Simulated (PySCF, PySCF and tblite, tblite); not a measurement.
# C6H12O2: a path driven as ring inversion, and NMR exchange

Aim: the barrier and rate of ring inversion in C6H12O2 (`C1CCOCCOC1`), and what it does to NMR lines.

Computed with tblite 0.8.0 (tight binding) and PySCF 2.14.0 (DFT, with response routines of our own); each step states its level. Atoms count from 0 throughout.

### Step 1. The starting structure

20 atoms, charge 0, multiplicity 1; geometry from: force field or distance geometry start.

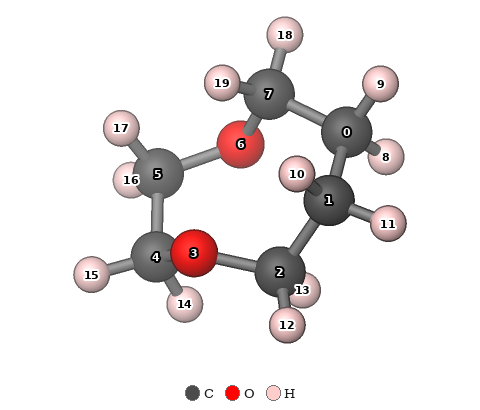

The starting geometry (carbon dark grey, oxygen red, hydrogen pink), atoms numbered.

### Step 2. GFN2-xTB relaxation, start minimum

What the job is given:

```
{"job": {"xc": "GFN2-xTB", "basis": "xTB", "kind": "relax"}, "charge": 0, "multiplicity": 1}
C      1.743000     0.180800    -0.462900
C      1.325700    -1.213800    -0.003900
C     -0.114800    -1.573900    -0.273100
O     -0.967200    -1.032000     0.739200
C     -1.963000    -0.146300     0.259400
C     -1.478800     1.302000     0.249000
O     -0.312500     1.473500    -0.566300
C      0.915800     1.309200     0.161100
H      1.670700     0.227000    -1.554500
H      2.783200     0.330900    -0.189600
H      1.532000    -1.312400     1.077800
H      1.970600    -1.942100    -0.511000
H     -0.241800    -2.657600    -0.219000
H     -0.413400    -1.259000    -1.288300
H     -2.302700    -0.442400    -0.743000
H     -2.828500    -0.219900     0.933000
H     -2.258800     1.939000    -0.170300
H     -1.290700     1.655300     1.271200
H      1.457700     2.249300     0.051000
H      0.768300     1.142600     1.237100
```

On the command line:

```
$ OMP_NUM_THREADS=1 python ens_run.py task.json out
```

One launch serves the whole session.

Log:

```text
step      E/eV     max force
  0    -737.01766    1.349
  1    -737.06894    0.525
  2    -737.08327    0.245
  3    -737.09086    0.234
  4    -737.09648    0.233
  5    -737.09938    0.135
  6    -737.10133    0.104
  7    -737.10240    0.069
  8    -737.10322    0.080
  9    -737.10392    0.058
 10    -737.10448    0.058
 11    -737.10486    0.044
 12    -737.10525    0.053
 13    -737.10577    0.056
 14    -737.10636    0.068
 15    -737.10679    0.045
 16    -737.10706    0.034
 17    -737.10731    0.033
 18    -737.10766    0.056
 19    -737.10815    0.068
 20    -737.10869    0.055
 21    -737.10920    0.055
 22    -737.10968    0.061
 23    -737.11016    0.057
 24    -737.11057    0.060
 25    -737.11090    0.036
 26    -737.11119    0.037
 27    -737.11152    0.051
 28    -737.11193    0.057
 29    -737.11243    0.058
 30    -737.11300    0.060
 31    -737.11365    0.061
 32    -737.11444    0.074
 33    -737.11543    0.089
 34    -737.11671    0.094
 35    -737.11831    0.090
 36    -737.12008    0.129
 37    -737.12178    0.117
 38    -737.12329    0.090
 39    -737.12460    0.075
 40    -737.12573    0.073
 41    -737.12681    0.082
 42    -737.12800    0.113
 43    -737.12785    0.173
 44    -737.13088    0.099
 45    -737.13284    0.092
 46    -737.13821    0.116
 47    -737.14047    0.151
 48    -737.14387    0.153
 49    -737.14882    0.111
 50    -737.15109    0.124
 51    -737.15195    0.099
 52    -737.15261    0.089
 53    -737.15339    0.063
 54    -737.15386    0.041
 55    -737.15431    0.033
 56    -737.15451    0.032
 57    -737.15474    0.028
 58    -737.15490    0.029
 59    -737.15502    0.026
 60    -737.15511    0.020
 61    -737.15522    0.022
 62    -737.15537    0.029
 63    -737.15553    0.027
 64    -737.15563    0.019
 65    -737.15567    0.015
 66    -737.15570    0.013
 67    -737.15572    0.011
 68    -737.15574    0.013
 69    -737.15576    0.013
 70    -737.15578    0.009
 71    -737.15580    0.009
 72    -737.15581    0.009
 73    -737.15582    0.005
 74    -737.15582    0.003
 75    -737.15582    0.003
```

Wall time 0.5 s (1 thread of AMD EPYC 7B13, shared host).

The energy fell by 0.138 eV, and the atoms moved 0.44 Å (root mean square).

### Step 3. Relaxed scan, ring torsion 5 driven

What the job is given:

```
{"job": {"xc": "GFN2-xTB", "basis": "xTB", "coordinate": [["t", [4, 5, 6, 7], 1.0]], "kind": "drive"}, "charge": 0, "multiplicity": 1}
C      1.544671     0.190574    -0.561707
C      1.207741    -1.119729     0.154631
C     -0.143380    -1.749157    -0.208890
O     -1.255202    -1.256646     0.500807
C     -1.898514    -0.120317    -0.022004
C     -1.366246     1.224152     0.504355
O     -0.337309     1.795085    -0.266229
C      0.986030     1.465380     0.083807
H      1.202667     0.148947    -1.597835
H      2.631490     0.297397    -0.576330
H      1.242456    -0.974633     1.236279
H      1.974644    -1.852570    -0.105095
H     -0.108503    -2.812366     0.051990
H     -0.314633    -1.664303    -1.291864
H     -1.855964    -0.114756    -1.119135
H     -2.943276    -0.217231     0.290297
H     -2.184432     1.950519     0.467586
H     -1.051376     1.098410     1.548664
H      1.576767     2.317411    -0.269554
H      1.087220     1.404514     1.177193
```

Log:

```text
point  coordinate     E/eV
  0    -77.300     -737.14186
  1    -63.500     -737.10699
  2    -49.700     -737.04999
  3    -36.000     -736.95667
  4    -22.000     -736.84690
  5     -7.800     -736.74915
  6      6.400     -736.67470
  7     20.900     -736.64601
  8     35.800     -737.00145
  9     49.300     -737.06471
 10     62.700     -737.06963
 11     76.200     -737.01167
 12     90.500     -736.93522
```

Wall time 3.6 s (1 thread of AMD EPYC 7B13, shared host).

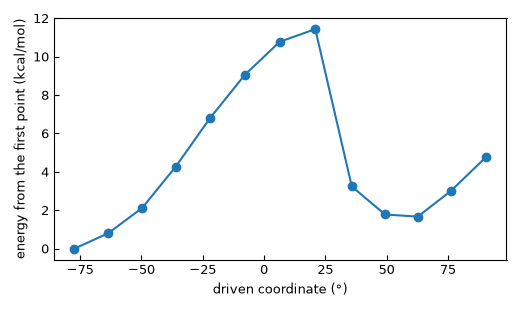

Energy along the scan.

### Step 4. Relaxed scan, ring torsion 2 driven

What the job is given:

```
{"job": {"xc": "GFN2-xTB", "basis": "xTB", "coordinate": [["t", [1, 2, 3, 4], 1.0]], "kind": "drive"}, "charge": 0, "multiplicity": 1}
C      1.486791     0.428970    -0.501366
C      1.320007    -1.084026    -0.337766
C     -0.127369    -1.587450    -0.274606
O     -0.812211    -1.099293     0.863125
C     -1.795688    -0.115270     0.645769
C     -1.372133     1.099403    -0.191784
O     -0.348526     1.893672     0.352171
C      0.877250     1.246496     0.650108
H      1.057523     0.763033    -1.447867
H      2.557130     0.638847    -0.545159
H      1.815531    -1.388372     0.586398
H      1.815050    -1.589902    -1.169707
H     -0.106190    -2.680151    -0.175384
H     -0.667997    -1.345284    -1.196106
H     -2.673845    -0.561766     0.150310
H     -2.082691     0.210208     1.648532
H     -1.109737     0.771957    -1.208417
H     -2.232106     1.770189    -0.269608
H      1.536203     2.079209     0.909709
H      0.763665     0.608229     1.534975
```

Log:

```text
point  coordinate     E/eV
  0     95.600     -737.03562
  1     82.400     -736.95628
  2     68.700     -736.93276
  3     55.600     -736.94657
  4     42.900     -736.94544
  5     30.200     -736.91827
  6     17.200     -736.87415
  7      4.100     -736.83134
  8     -9.100     -736.80602
  9    -22.300     -736.80168
 10    -35.500     -736.81363
 11    -48.400     -736.82714
 12    -61.100     -736.82625
 13    -74.700     -736.84803
 14    -87.800     -736.95168
```

Wall time 4 s (1 thread of AMD EPYC 7B13, shared host).

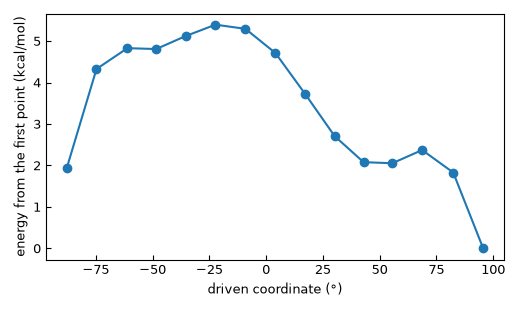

Energy along the scan.

### Step 5. Relaxed scan, ring torsion 7 driven

What the job is given:

```
{"job": {"xc": "GFN2-xTB", "basis": "xTB", "coordinate": [["t", [6, 7, 0, 1], 1.0]], "kind": "drive"}, "charge": 0, "multiplicity": 1}
C      1.370346     0.523633    -0.488367
C      1.339934    -1.008300    -0.536839
C      0.052387    -1.674839    -0.027076
O     -1.146109    -1.170142    -0.570039
C     -1.834656    -0.203349     0.188929
C     -1.441962     1.251866    -0.115377
O     -0.425411     1.814309     0.682005
C      0.811635     1.132546     0.804662
H      0.813035     0.924850    -1.334233
H      2.406630     0.840667    -0.615260
H      2.158988    -1.408292     0.065517
H      1.504674    -1.315774    -1.570886
H      0.010648    -1.632150     1.069660
H      0.085645    -2.732344    -0.314510
H     -2.886240    -0.329032    -0.086905
H     -1.730641    -0.399486     1.264557
H     -1.201420     1.320232    -1.185641
H     -2.301489     1.898177     0.079744
H      1.484502     1.907984     1.181017
H      0.735737     0.359879     1.582845
```

Log:

```text
point  coordinate     E/eV
  0    -96.400     -736.95239
  1    -81.300     -737.04995
  2    -67.800     -737.12859
  3    -54.800     -737.13380
  4    -41.500     -737.06300
  5    -28.000     -736.93435
  6    -14.000     -736.79047
  7      0.500     -736.67983
  8     15.200     -736.64791
  9     29.800     -736.98072
 10     43.500     -737.06071
 11     57.100     -737.11467
 12     70.800     -737.14321
 13     84.500     -737.15374
```

Run time: 4 s. Hardware: 1 thread of AMD EPYC 7B13, shared host.

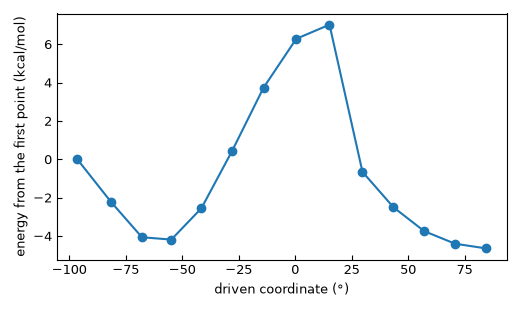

Energy along the scan.

### Step 6. Nudged elastic band, leg 1

What the job is given:

```
{"job": {"xc": "GFN2-xTB", "basis": "xTB", "kind": "neb"}, "charge": 0, "multiplicity": 1}
C      1.544671     0.190574    -0.561707
C      1.207741    -1.119729     0.154631
C     -0.143380    -1.749157    -0.208890
O     -1.255202    -1.256646     0.500807
C     -1.898514    -0.120317    -0.022004
C     -1.366246     1.224152     0.504355
O     -0.337309     1.795085    -0.266229
C      0.986030     1.465380     0.083807
H      1.202667     0.148947    -1.597835
H      2.631490     0.297397    -0.576330
H      1.242456    -0.974633     1.236279
H      1.974644    -1.852570    -0.105095
H     -0.108503    -2.812366     0.051990
H     -0.314633    -1.664303    -1.291864
H     -1.855964    -0.114756    -1.119135
H     -2.943276    -0.217231     0.290297
H     -2.184432     1.950519     0.467586
H     -1.051376     1.098410     1.548664
H      1.576767     2.317411    -0.269554
H      1.087220     1.404514     1.177193
```

Log:

```text
image   E - E0 / eV
  0       0.0000
  1       0.0280
  2       0.1547
  3       0.4948
  4       0.3565
  5       0.1742
  6       0.0791
```

Run time: 2.3 s. Hardware: 1 thread of AMD EPYC 7B13, shared host; peak memory 0.2 GiB.

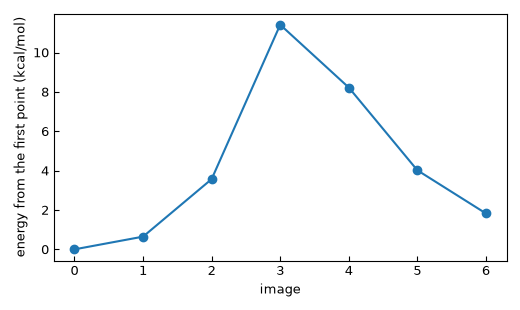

Energy along the band.

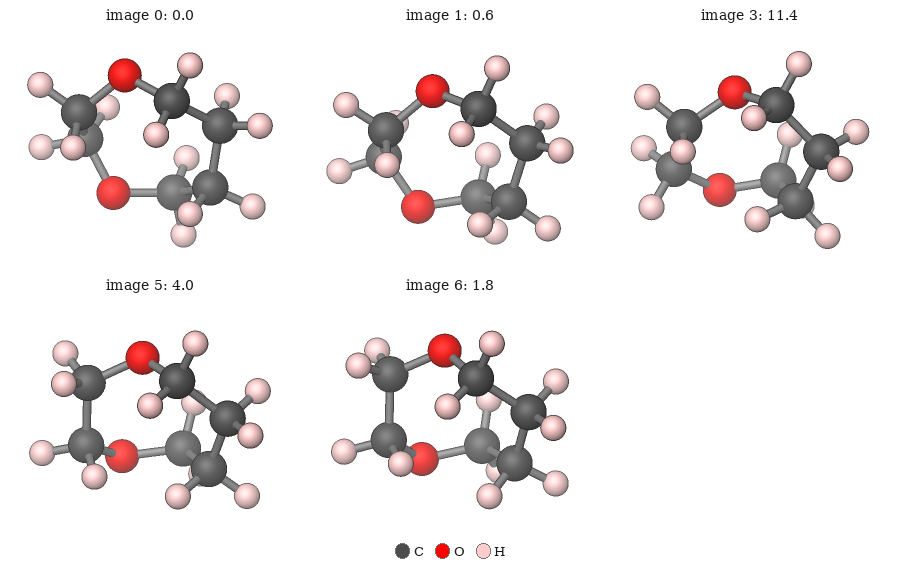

Images along the band, with energies in kcal/mol.

### Step 7. Saddle search, leg 1

What the job is given:

```
{"job": {"xc": "GFN2-xTB", "basis": "xTB", "kind": "saddle"}, "charge": 0, "multiplicity": 1}
C      1.289041     0.313896    -0.620877
C      1.350693    -1.169602    -0.264574
C     -0.021747    -1.764584     0.097739
O     -0.872494    -0.911941     0.831318
C     -1.696761    -0.065519     0.065418
C     -1.433291     1.464009     0.128076
O     -0.171721     1.998943     0.483016
C      0.965454     1.177690     0.612227
H      0.535839     0.492335    -1.389513
H      2.250704     0.614668    -1.038979
H      2.033862    -1.291075     0.577524
H      1.750543    -1.738458    -1.106093
H      0.123019    -2.645640     0.730461
H     -0.533983    -2.088148    -0.820025
H     -1.675276    -0.389500    -0.982205
H     -2.721856    -0.213672     0.430845
H     -1.682814     1.859944    -0.868885
H     -2.136264     1.908533     0.841333
H      1.764179     1.904288     0.788826
H      0.882873     0.543832     1.504370
```

Log:

```text
step      E/eV     max force
  0    -736.66099   0.0606
  1    -736.65283   0.0723
  2    -736.65217   0.1510
  3    -736.65245   0.0314
  4    -736.65326   0.0366
  5    -736.65374   0.0234
  6    -736.65391   0.0055
  7    -736.65393   0.0024
lowest wavenumbers (cm-1): -231.7 49.8 211.8 237.6 267.5 326.7
```

It took 4.4 s on 1 thread of AMD EPYC 7B13, shared host; peak memory 0.2 GiB.

Point group C1; 1 imaginary mode, 232i cm⁻¹, carried by C5, H16, H17, O6. Steps downhill from it reached both ends.

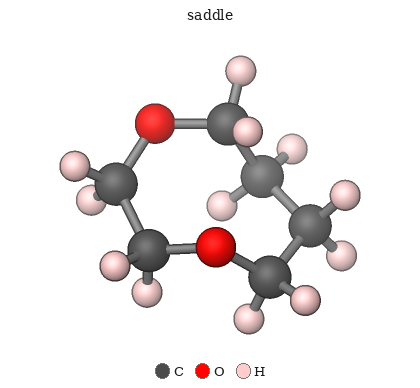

The saddle point.

### Step 8. Nudged elastic band, leg 3

What the job is given:

```
{"job": {"xc": "GFN2-xTB", "basis": "xTB", "kind": "neb"}, "charge": 0, "multiplicity": 1}
C      1.476307     0.382643    -0.395454
C      1.142482    -1.079989    -0.073053
C     -0.179101    -1.603005    -0.648409
O     -1.331779    -1.453575     0.153885
C     -1.603954    -0.194595     0.733860
C     -1.443617     1.014846    -0.199885
O     -0.425981     1.928150     0.154417
C      0.841081     1.428647     0.528235
H      1.211957     0.607718    -1.430709
H      2.557939     0.501279    -0.303594
H      1.152837    -1.237112     1.007487
H      1.934485    -1.699690    -0.498821
H     -0.113365    -2.687546    -0.775499
H     -0.337989    -1.164336    -1.645667
H     -2.642800    -0.281560     1.060581
H     -0.987370    -0.044761     1.630090
H     -1.298895     0.660762    -1.229192
H     -2.351136     1.622920    -0.185805
H      1.462332     2.328972     0.535636
H      0.818142     1.036757     1.556803
```

Log:

```text
image   E - E0 / eV
  0       0.0000
  1       0.0866
  2       0.1478
  3       0.1310
  4       0.0987
  5       0.0168
  6      -0.0195
```

It took 1.5 s on 1 thread of AMD EPYC 7B13, shared host; peak memory 0.2 GiB.

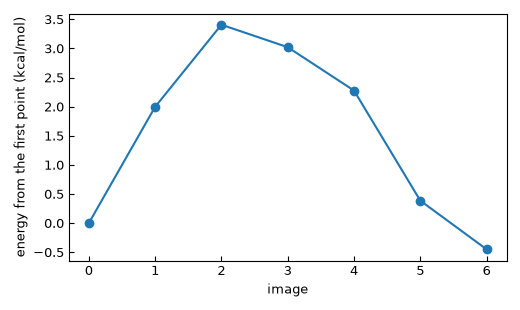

Energy along the band.

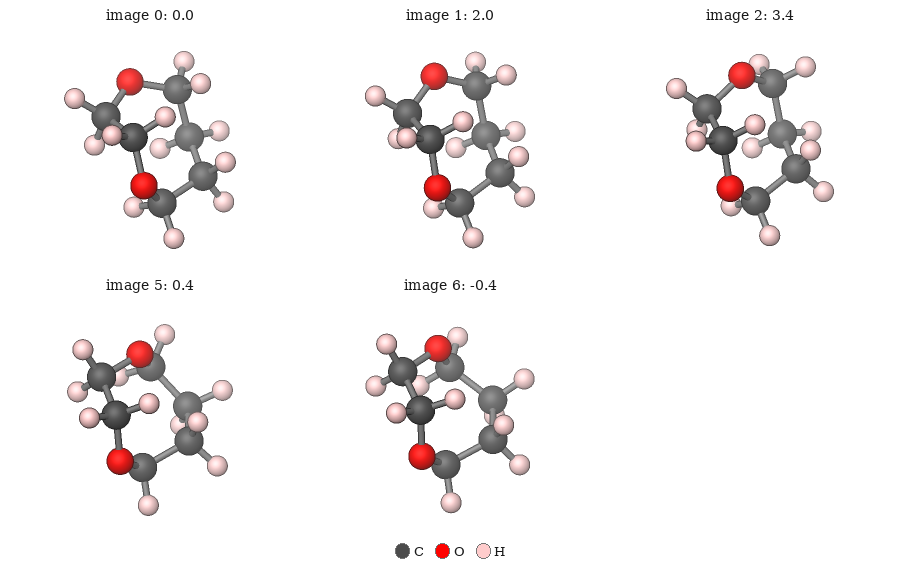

Images along the band, with energies in kcal/mol.

### Step 9. Saddle search, leg 3

What the job is given:

```
{"job": {"xc": "GFN2-xTB", "basis": "xTB", "kind": "saddle"}, "charge": 0, "multiplicity": 1}
C      1.332229     0.403438    -0.471461
C      1.143849    -1.058911    -0.038085
C     -0.080812    -1.785800    -0.602093
O     -1.348531    -1.161506    -0.524490
C     -1.597481    -0.214926     0.490577
C     -1.451204     1.221248    -0.056366
O     -0.398039     1.999307     0.461113
C      0.891763     1.429921     0.582969
H      0.815939     0.589253    -1.413236
H      2.395575     0.571318    -0.646735
H      1.139948    -1.114644     1.053257
H      2.002155    -1.644883    -0.374760
H     -0.140041    -2.767498    -0.104197
H      0.062549    -1.961894    -1.674544
H     -2.636602    -0.376534     0.793933
H     -0.963041    -0.365835     1.366081
H     -1.379374     1.146733    -1.152206
H     -2.341919     1.806188     0.181177
H      1.554206     2.300501     0.543770
H      0.998831     0.984525     1.585296
```

Log:

```text
step      E/eV     max force
  0    -736.80349   0.0359
  1    -736.80125   0.1339
  2    -736.80291   0.0343
  3    -736.80181   0.0752
  4    -736.80250   0.0193
  5    -736.80203   0.0286
  6    -736.80206   0.0022
lowest wavenumbers (cm-1): -116.3 90.8 190.6 262.1 285.2 333.0
```

Run time: 3.7 s. Hardware: 1 thread of AMD EPYC 7B13, shared host; peak memory 0.2 GiB.

Point group C1; 1 imaginary mode, 116i cm⁻¹, carried by O3, C2, H13, H12. It was not shown to link both ends.

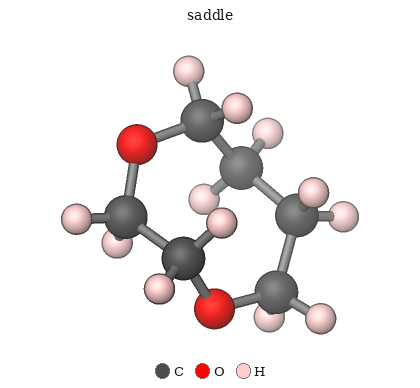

The saddle point.

### Step 10. Saddle search, leg 3

What the job is given:

```
{"job": {"xc": "GFN2-xTB", "basis": "xTB", "kind": "saddle"}, "charge": 0, "multiplicity": 1}
C      1.333718     0.402117    -0.469270
C      1.144192    -1.060628    -0.036567
C     -0.079973    -1.784674    -0.602702
O     -1.356960    -1.182320    -0.488528
C     -1.598415    -0.211374     0.504109
C     -1.449962     1.214339    -0.066435
O     -0.401038     1.998627     0.449983
C      0.889085     1.431524     0.580312
H      0.821695     0.590299    -1.412639
H      2.398005     0.569221    -0.643969
H      1.136235    -1.117967     1.054261
H      2.003260    -1.644471    -0.375691
H     -0.127077    -2.777472    -0.125073
H      0.054982    -1.937819    -1.679263
H     -2.637163    -0.371322     0.807637
H     -0.967680    -0.342272     1.386205
H     -1.369757     1.122864    -1.159781
H     -2.339742     1.807575     0.154940
H      1.551195     2.302166     0.536996
H      0.995399     0.991585     1.585475
```

Log:

```text
step      E/eV     max force
  0    -736.80168   0.0435
  1    -736.80199   0.0373
  2    -736.80207   0.0091
  3    -736.80206   0.0010
lowest wavenumbers (cm-1): -116.6 90.1 190.6 262.2 285.1 332.8
```

It took 2.9 s on 1 thread of AMD EPYC 7B13, shared host; peak memory 0.2 GiB.

Point group C1; 1 imaginary mode, 117i cm⁻¹, carried by O3, C2, H13, H12. It was not shown to link both ends.

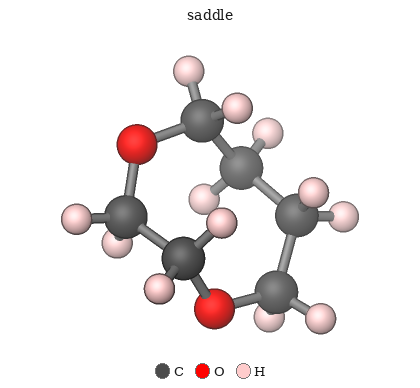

The saddle point.

### Step 11. Nudged elastic band, leg 5

What the job is given:

```
{"job": {"xc": "GFN2-xTB", "basis": "xTB", "kind": "neb"}, "charge": 0, "multiplicity": 1}
C      1.357223     0.430471    -0.588892
C      1.351561    -1.081752    -0.376410
C     -0.036477    -1.625848    -0.009881
O     -1.066684    -1.065452    -0.809246
C     -1.959087    -0.223537    -0.126101
C     -1.378711     1.136946     0.306504
O     -0.291715     0.995248     1.197159
C      0.986689     1.243504     0.653730
H      0.666687     0.661448    -1.402179
H      2.355231     0.745643    -0.900099
H      2.050366    -1.357108     0.415496
H      1.681063    -1.552537    -1.304551
H     -0.242177    -1.442577     1.048391
H     -0.050482    -2.709982    -0.181896
H     -2.785466    -0.047155    -0.819855
H     -2.345846    -0.731599     0.769079
H     -1.091641     1.725631    -0.570716
H     -2.166925     1.677906     0.844149
H      1.078731     2.314734     0.408717
H      1.674812     1.014276     1.471987
```

Log:

```text
image   E - E0 / eV
  0       0.0000
  1       0.2492
  2       0.4961
  3       0.2164
  4       0.0579
  5       0.0024
  6      -0.0114
```

Wall time 3.9 s (1 thread of AMD EPYC 7B13, shared host); peak memory 0.2 GiB.

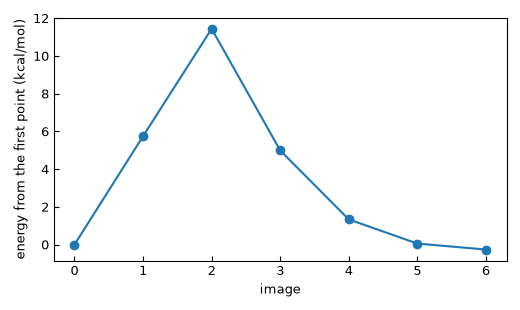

Energy along the band.

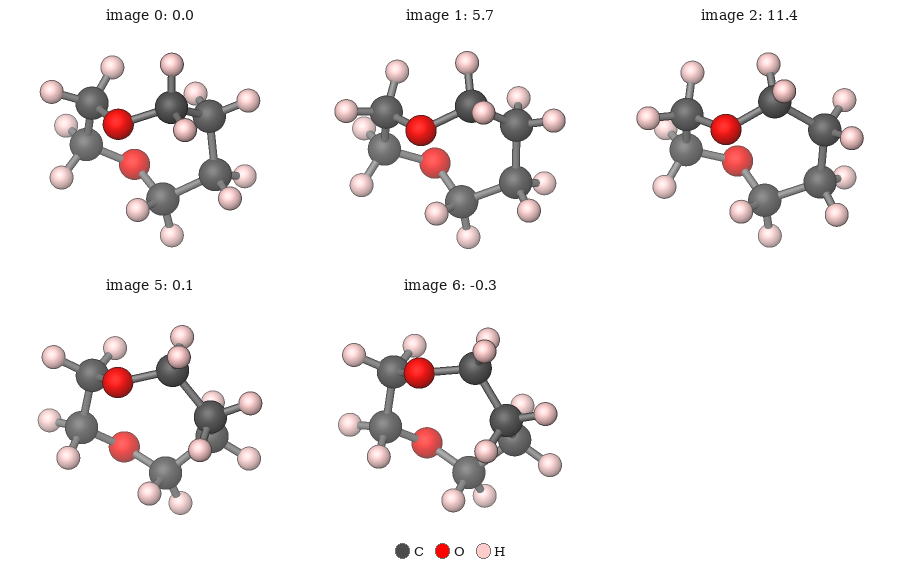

Images along the band, with energies in kcal/mol.

[end of part 1 of 3]
